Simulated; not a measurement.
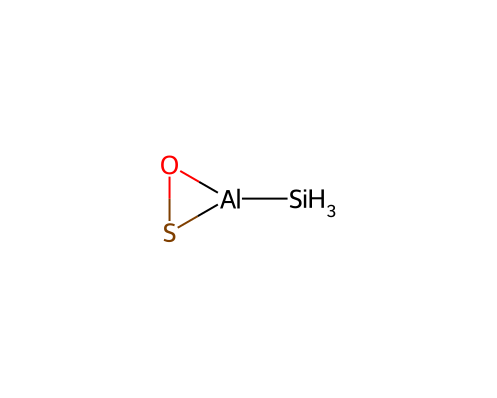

The picture comes from a calculation with the program.

2D structure.

Question: Transcribe the drawing into SMILES.

Answer: [SiH3][Al]1[O][S]1

Question: Give the formula, hydrogens included.

Answer: AlH3OSSi.

The PBE0-D4/def2-TZVP relaxation behind this (7 atoms in its input) took 12 s of wall time on 2 threads of Intel Xeon 6975P-C. The host was shared, so the time is rough. The program was a development build.
